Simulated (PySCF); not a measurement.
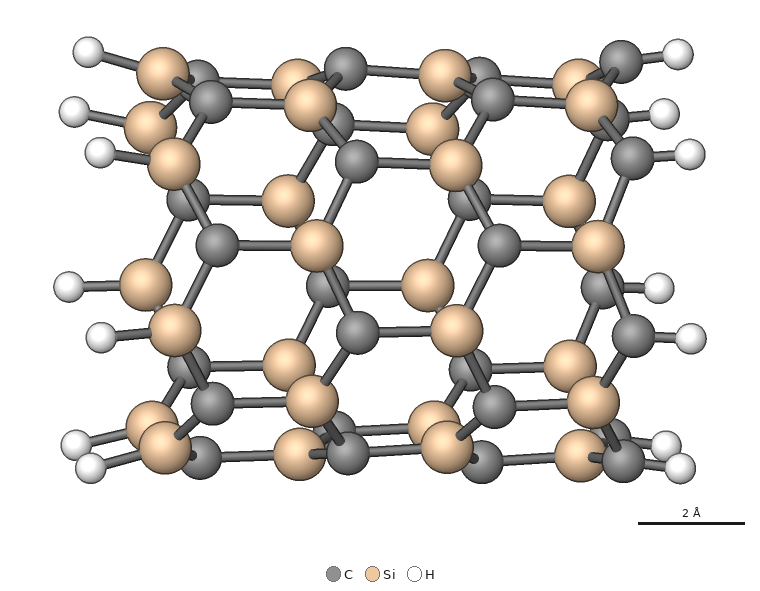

The structure (ball-and-stick view, seen at a tilt).

NMR shielding calculation, with input and output: C$_{28}$H$_{14}$Si$_{28}$

C$_{28}$H$_{14}$Si$_{28}$ ((7,0) SiC nanotube piece), computed with GIAO KT3/pcSseg-1 NMR shielding, non-relativistic, gas phase (PySCF 2.14.0).

The run did not end well. The geometry comes from this level: GFN2-xTB.

Input file
```
{"job": {"kind": "nmr", "xc": "KT3", "basis": "pcSseg-1", "pop": false}, "charge": 0, "multiplicity": 1}
C      3.380708     1.627726    -1.794775
Si     3.266616     1.572722    -3.678191
C      2.436688     3.054118    -4.356999
C      0.835444     3.658256    -1.794375
Si     0.807665     3.535092    -3.678534
C     -0.868790     3.809921    -4.356550
C     -2.338682     2.933200    -1.794319
Si    -2.259688     2.834814    -3.678087
C     -3.519102     1.695267    -4.356958
C     -3.751534     0.000006    -1.794194
Si    -3.624675     0.000028    -3.678209
C     -3.520799    -1.695555    -4.356503
C     -2.339032    -2.932950    -1.794315
Si    -2.259896    -2.833704    -3.678136
C     -0.868904    -3.808307    -4.356543
C      0.834626    -3.656840    -1.794624
Si     0.806794    -3.532998    -3.677976
C      2.436329    -3.054674    -4.356277
C      3.379904    -1.628059    -1.794255
Si     3.266240    -1.572808    -3.678115
C      3.907490    -0.000055    -4.356148
Si     3.634771    -0.000122    -1.006342
C      3.316887     1.598146     3.568205
Si     3.252231     1.566653     1.673059
C      2.346218     2.941772     0.884044
Si     2.266949     2.841961    -1.006386
C      0.819621     3.589375     3.568446
Si     0.803667     3.519639     1.672511
C     -0.836744     3.667541     0.883801
Si    -0.808385     3.544051    -1.006325
C     -2.293955     2.878353     3.567944
Si    -2.249903     2.822203     1.672758
C     -3.388476     1.632409     0.883993
Si    -3.274218     1.577009    -1.006147
C     -3.680388     0.000646     3.567905
Si    -3.609141     0.000278     1.672364
C     -3.389444    -1.631857     0.883656
Si    -3.274717    -1.577025    -1.006153
C     -2.295841    -2.878315     3.567447
Si    -2.250985    -2.821967     1.672020
C     -0.837737    -3.667386     0.883138
Si    -0.808670    -3.542867    -1.006576
C      0.818651    -3.588902     3.567668
Si     0.802534    -3.518541     1.671843
C      2.344813    -2.940409     0.883298
Si     2.265589    -2.841284    -1.006271
C      3.315855    -1.596101     3.568509
Si     3.251710    -1.565632     1.672465
C      3.761782     0.000672     0.884105
Si     3.657646     0.001064     4.361549
Si     2.281239     2.860799     4.361307
Si    -0.813320     3.566870     4.361262
Si    -3.294589     1.587680     4.361041
Si    -3.294419    -1.586225     4.361381
Si    -0.814912    -3.567806     4.360738
Si     2.279240    -2.858400     4.361651
H      2.526400     3.167261    -5.435775
H     -0.900977     3.950999    -5.435437
H     -3.648557     1.757784    -5.435968
H     -3.651364    -1.757944    -5.435417
H     -0.900999    -3.947894    -5.435509
H      2.526869    -3.167793    -5.434994
H      4.051621    -0.000002    -5.434903
H      4.068586     0.000368     5.787771
H      2.536815     3.181776     5.787390
H     -0.904927     3.967167     5.786874
H     -3.663912     1.765296     5.787744
H     -3.662836    -1.763577     5.788545
H     -0.907091    -3.971295     5.787090
H      2.533615    -3.177971     5.788972
```

The first line tells a small driver script what to run in PySCF; the rest is the geometry in Å.

Machine: 8 CPU threads, shared host.

Command:
```bash
OMP_NUM_THREADS=8 python <driver script> task.json out
```

Log
```
start: PBE on a coarse grid of 78473 points
cycle   1  E = -9172.5172363282  dE =  9.487e+00  |g| = 2.802e+00  |ddm| = 1.096e+01
cycle   2  E = -9128.1243261736  dE =  4.439e+01  |g| = 1.012e+01  |ddm| = 3.523e+01
cycle   3  E = -9096.5806757430  dE =  3.154e+01  |g| = 1.242e+01  |ddm| = 4.475e+01
cycle   4  E = -9173.4713721872  dE = -7.689e+01  |g| = 2.041e+00  |ddm| = 2.813e+01
cycle   5  E = -9173.5459240635  dE = -7.455e-02  |g| = 1.622e+00  |ddm| = 4.762e+00
cycle   6  E = -9174.6352250145  dE = -1.089e+00  |g| = 5.110e-01  |ddm| = 3.438e+00
cycle   7  E = -9174.4871483437  dE =  1.481e-01  |g| = 6.698e-01  |ddm| = 2.930e+00
cycle   8  E = -9174.4934615844  dE = -6.313e-03  |g| = 6.638e-01  |ddm| = 1.746e+00
cycle   9  E = -9174.6990878943  dE = -2.056e-01  |g| = 3.161e-01  |ddm| = 2.815e+00
cycle  10  E = -9174.5573516094  dE =  1.417e-01  |g| = 5.427e-01  |ddm| = 2.824e+00
cycle  11  E = -9174.7401572173  dE = -1.828e-01  |g| = 1.937e-01  |ddm| = 2.072e+00
...
cycle 121  E = -9263.4708039876  dE = -4.537e-04  |g| = 2.375e-02  |ddm| = 6.900e-02
cycle 122  E = -9263.4711654458  dE = -3.615e-04  |g| = 1.686e-02  |ddm| = 5.621e-02
cycle 123  E = -9263.4713365437  dE = -1.711e-04  |g| = 1.705e-02  |ddm| = 4.429e-02
cycle 124  E = -9263.4715412224  dE = -2.047e-04  |g| = 9.373e-03  |ddm| = 4.032e-02
cycle 125  E = -9263.4716433359  dE = -1.021e-04  |g| = 6.302e-03  |ddm| = 3.178e-02
cycle 126  E = -9263.4716947705  dE = -5.143e-05  |g| = 5.461e-03  |ddm| = 2.109e-02
cycle 127  E = -9263.4717465393  dE = -5.177e-05  |g| = 5.035e-03  |ddm| = 1.778e-02
cycle 128  E = -9263.4717733923  dE = -2.685e-05  |g| = 5.486e-03  |ddm| = 1.572e-02
cycle 129  E = -9263.4718039740  dE = -3.058e-05  |g| = 6.326e-03  |ddm| = 1.339e-02
cycle 130  E = -9263.4718151915  dE = -1.122e-05  |g| = 6.380e-03  |ddm| = 1.110e-02
SCF not converged, last energy = -9263.4718151915
```

Outcome

- outcome: not converged
- total energy: −9263.471815 hartree
- HOMO: −4.11 eV
- LUMO: 3.83 eV
- dipole moment: 15.45 D
- wall time: 6.3 min (CPU time 31 min)
- peak memory: 4.7 GiB

The run did not converge. At least one of its steps failed, so the values that rest on that step are not results.

Hardware used: 8 threads of Intel Xeon Platinum 8488C. The machine was shared with other jobs.
